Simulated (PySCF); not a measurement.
# CH3S (SMILES C[S]) at UM06-2X/STO-3G

Aim: the energy change on altering one bond length of CH3S at UM06-2X/STO-3G, from 2 runs. 

The calculation is run with PySCF 2.14.0.

14 further runs of the same task are left out: 2 that didn't finish, 12 set aside as unsound or not needed.

## (1) The system as given

The species is CH3S (5 atoms), meant as a doublet with charge 0. SMILES: `C[S]`. Geometry: relaxed at GFN2-xTB.

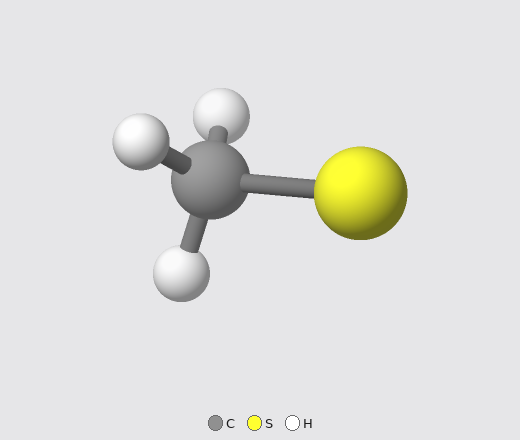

Viewed from a chosen angle; carbon grey, sulfur yellow, hydrogen white.

## (2) The energy at UM06-2X/STO-3G

The input, job.py:

```python
from pyscf import gto, dft

molecule = gto.M(
    atom='''
C       -0.127110       0.029280       0.068910
S        1.417500      -0.326450      -0.769260
H       -0.250650      -0.671190       0.890940
H       -0.944870      -0.078820      -0.639560
H       -0.094870       1.047190       0.448970
''',
    charge=0,
    basis='sto-3g',
    max_memory=1860,
    verbose=3,
    spin=1,
)

mf = dft.UKS(molecule, xc='m06-2x')
mf.grids.level = 5
mf.conv_tol = 1e-10
mf.kernel()
if not mf.converged:
    mf = mf.newton().run(mf.mo_coeff, mf.mo_occ)

energy = mf.e_tot
print('E(%s) = %.9f' % ('M06-2X', energy))
```

Launch:

```console
OMP_NUM_THREADS=1 python job.py
```

Standard output:

```text
converged SCF energy = -433.170349738873  <S^2> = 0.75128793  2S+1 = 2.0012875
E(M06-2X) = -433.170349739
```

Run time: 7.8 s. Hardware: 1 thread of Intel Xeon Platinum 8259CL at 2.50GHz (Skylake/Cascade Lake), shared host; peak memory 0.21 GiB.

## (3) The distorted shape

The input, input.py:

```python
from pyscf import gto, dft

mol = gto.Mole()
mol.atom = [
    ('C', (-0.028275, 0.589675, -0.588737)),
    ('S', (1.516335, 0.233945, -1.426907)),
    ('H', (-0.250650, -0.671190, 0.890940)),
    ('H', (-0.846035, 0.481575, -1.297207)),
    ('H', (0.003965, 1.607585, -0.208677)),
]
mol.max_memory = 1860
mol.verbose = 3
mol.charge = 0
mol.spin = 1
mol.basis = 'sto-3g'
mol.build()

myscf = dft.UKS(mol)
myscf.xc = 'm06-2x'
myscf.grids.level = 5
myscf.conv_tol = 1e-10
myscf.kernel()
if not myscf.converged:
    myscf = myscf.newton().run(myscf.mo_coeff, myscf.mo_occ)

e_final = myscf.e_tot
print('Final energy', e_final)
```

Launch:

```console
OMP_NUM_THREADS=1 python input.py
```

Standard output:

```text
WARN: HOMO -0.191160299703734 >= LUMO -0.191160299703733

converged SCF energy = -433.006689679003  <S^2> = 0.98528112  2S+1 = 2.222864
Final energy -433.00668967900316
```

It took 11 s on 1 thread of Intel Xeon Platinum 8259CL at 2.50GHz (Skylake/Cascade Lake), shared host; peak memory 0.21 GiB.

## (4) Outcome

Level: UM06-2X/STO-3G.

| quantity | value |
| --- | --- |
| first shape: total energy | -433.17035 Eh |
| first shape: dipole moment | 0.67 D |
| first shape: HOMO energy (highest over α and β) | -3.99 eV |
| first shape: LUMO energy (lowest over α and β) | 1.71 eV |
| first shape: ⟨S²⟩ | 0.751 |
| distorted shape: total energy | -433.00669 Eh |
| distorted shape: dipole moment | 0.58 D |
| distorted shape: HOMO energy (highest over α and β) | -4.13 eV |
| distorted shape: LUMO energy (lowest over α and β) | 1.25 eV |
| distorted shape: ⟨S²⟩ | 0.985 |
| energy change with the C1–H3 bond stretched from 1.087 to 1.957 Å | 4.453 eV |

What this shows: With the C1–H3 bond stretched from 1.087 to 1.957 Å the energy rises by 4.45 eV (103 kcal/mol). The first shape isn't relaxed at this level, so the change isn't measured from a minimum. The minimal basis adds a large error of its own. ⟨S²⟩ (distorted shape) is 0.99 where a pure doublet has 0.75: the reference is spin-contaminated. Mulliken charges (distorted shape) run from -0.24 on C1 to +0.09 on S2; they depend strongly on the basis.
